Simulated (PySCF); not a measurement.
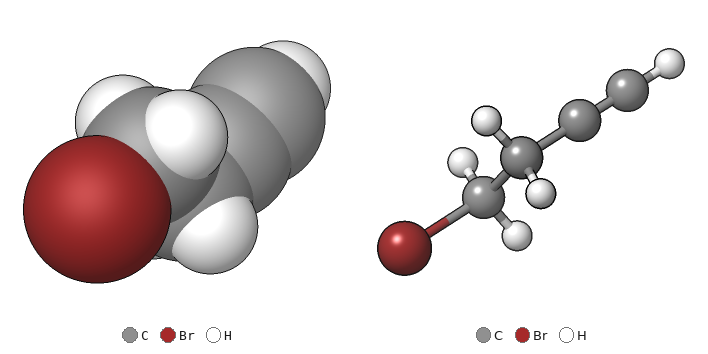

The same structure drawn twice, from different directions.

The geometry was computed by an optimisation with GFN2-xTB. No frequency run is at hand to confirm it as a minimum.

Question: Which formula does it have?

Answer: C₄H₅Br, 10 atoms: 4 carbon, 5 hydrogen and 1 bromine.

Question: What is its SMILES?

Answer: C#CCCBr

Question: Name some functional groups or characteristic bonds that it holds.

Answer: Among them: alkyne, C–Br bond.

Question: Which point group does it belong to?

Answer: Cs.

The parts below concern this one geometry. Atoms keep their numbers from picture to picture.

### Geometry

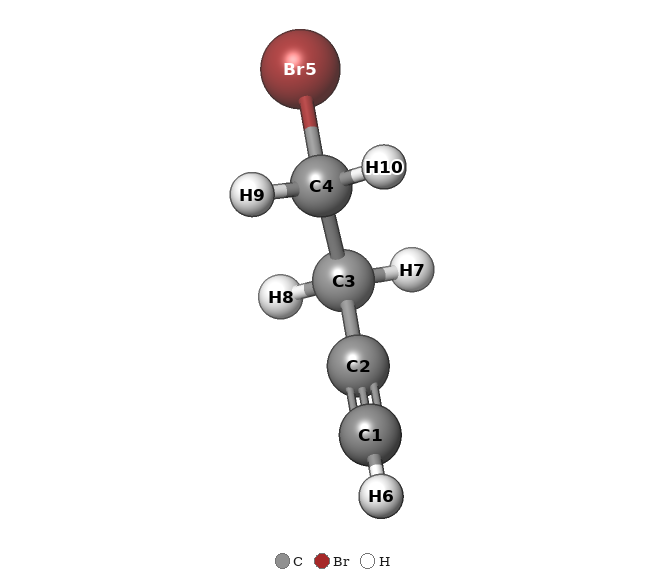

Atoms carry their numbers in the input. No frequency run is at hand to confirm it as a minimum.

Question: What is the geometry at C3?

Answer: C3 has 4 neighbours (C2 at 1.45, C4 at 1.52, H7 at 1.09, H8 at 1.09 Å); the arrangement is tetrahedral.

Question: How are the neighbours of atom 2 arranged?

Answer: C2 has 2 neighbours (C1 at 1.20, C3 at 1.45 Å); the arrangement is linear.

Question: Describe the coordination of atom 1.

Answer: C1 has 2 neighbours (C2 at 1.20, H6 at 1.05 Å); the arrangement is linear.

Question: How are the neighbours of atom 4 arranged?

Answer: C4 has 4 neighbours (C3 at 1.52, Br5 at 1.96, H9 at 1.09, H10 at 1.09 Å); the arrangement is tetrahedral.

Question: What is the dihedral angle C2–C3–C4–Br5?

Answer: 180° in size, that is anti.

### Dipole moment

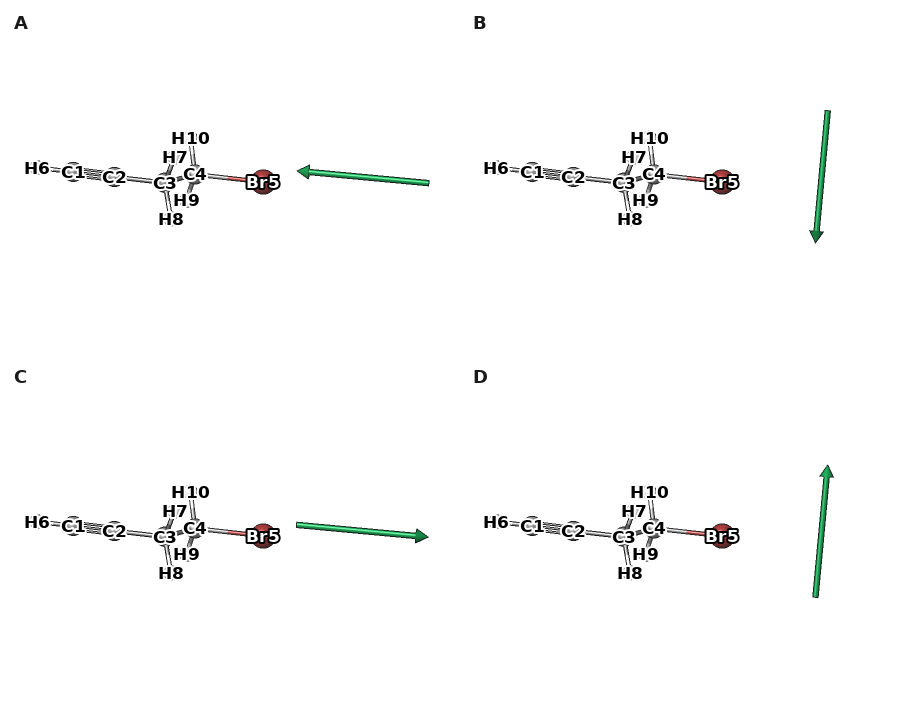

The same molecule four times, each with an arrow. No frequency run is at hand to confirm it as a minimum. Properties computed with CAM-B3LYP/def2-SVPD, gas phase (PySCF 2.14.0).

Question: Which arrow points along the dipole moment, from the negative to the positive end?

Answer: A. The dipole moment is 1.51 D; it points from the side of Br5 to the side of H6 (the outermost atoms at the two ends).

### Excitation

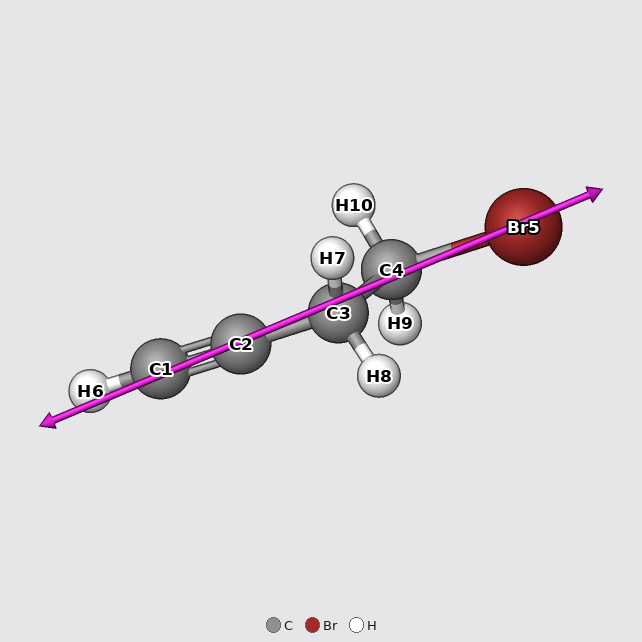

The double arrow shows the direction of the transition dipole to excited singlet state 4 (its length means nothing). No frequency run is at hand to confirm it as a minimum. Level of theory: TDDFT CAM-B3LYP/def2-SVPD, vertical, gas phase, core orbitals frozen in the response (PySCF 2.14.0).

Question: How is the transition polarised?

Answer: Close to the long direction C1···Br5.

Question: Give its energy, strength and character.

Answer: 6.84 eV (181 nm), oscillator strength 0.026, of mixed character, with the largest part HOMO−3 → LUMO (weight 0.30); transition dipole 1.01 D.

### Polarisability

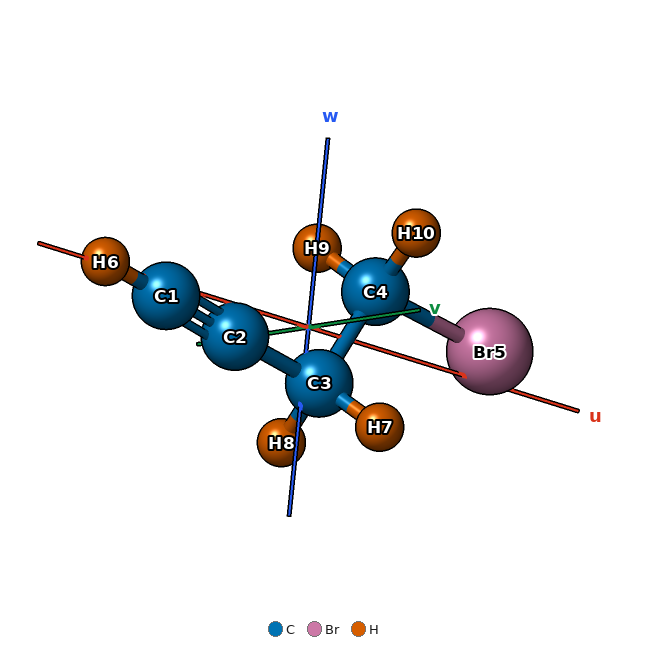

The lines u, v and w are the principal axes of the static dipole polarisability. No frequency run is at hand to confirm it as a minimum. Method: CAM-B3LYP/def2-SVPD (PySCF 2.14.0).

Question: Along which axis is the molecule most polarisable, and along which least?

Answer: Most along u (nearly parallel to the C4–Br5 bond), least along v.

Question: Give the three principal values.

Answer: u 99.3, v 52.6, w 55.7 bohr³; mean 69.2, anisotropy 45.2 bohr³.

The geometry is semi-empirical. Around Br such bond lengths and angles can be off by a tenth of an ångström or more and by several degrees, and values that hang on the shape move with them.

Time and hardware: the TDDFT CAM-B3LYP/def2-SVPD run behind this (10 atoms in its input) needed 19 s (wall time) on one thread (processor not recorded).
